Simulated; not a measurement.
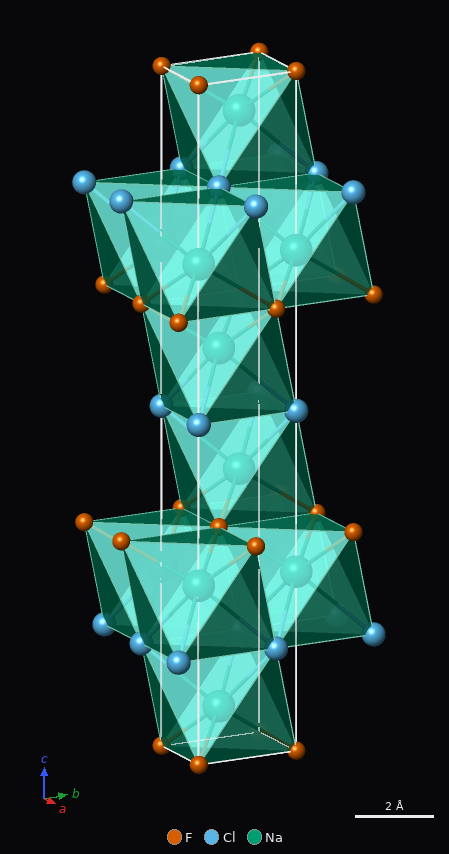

Crystal structure, polyhedral style, seen slightly off an axis. The wireframe shows the conventional unit cell. A few atoms beyond the faces are included.

Na2ClF, space group R-3m (No. 166), a = 3.596 Å, b = 3.596 Å, c = 17.762 Å, α = 90.00°, β = 90.00°, γ = 120.00°. Starting structure: a structure type filled with these elements by a generator (whether the compound takes this form wasn't checked). The cell was then strained or its atoms displaced on purpose. An electronic-structure calculation with the program was run on it.

This one geometry was computed with an electronic-structure code (DFT, plane waves, PAW) at three levels of theory: r2SCAN, HSE06 and PBE. It was relaxed with r2SCAN and then strained.

**Which level gives the highest pressure at this volume, and what does that say about its equilibrium volume?**

Highest: PBE (2.5 GPa), which points to the largest equilibrium volume. Lowest, with the smallest volume: r2SCAN (0.5 GPa). Levels within 0.5 GPa of each other can't be told apart.

**How does the band gap change with the level of theory?**

PBE: a gap of 4.33 eV, direct; r2SCAN: a gap of 5.01 eV, direct; HSE06: a gap of 5.78 eV, direct.

**Collect the results in a table.**

| level | cutoff (eV) | k-mesh of the run's cell | gap (eV) | pressure (GPa) |
| --- | --- | --- | --- | --- |
| r2SCAN | 500 | 8×8×8 | 5.01 | 0.5 |
| HSE06 | 420 | 6×6×6 | 5.78 | 1.4 |
| PBE | 420 | 8×8×8 | 4.33 | 2.5 |

Gaps are taken on the k-mesh, the band path or extra points of each run.

Wall time of the runs with 4 atoms in the input: PBE single point, 4.1 s; r2SCAN single point, 7.6 s; HSE06 single point, 3.2 min. They ran on 4 threads (processor not recorded). Launch command: `dft run input.yaml --threads 4 --pin off --max-ram 3686MiB --backend cpu --events-out ev --progress --plain --runs-dir out`. Each time covers all that its run computed. The program was a development build.
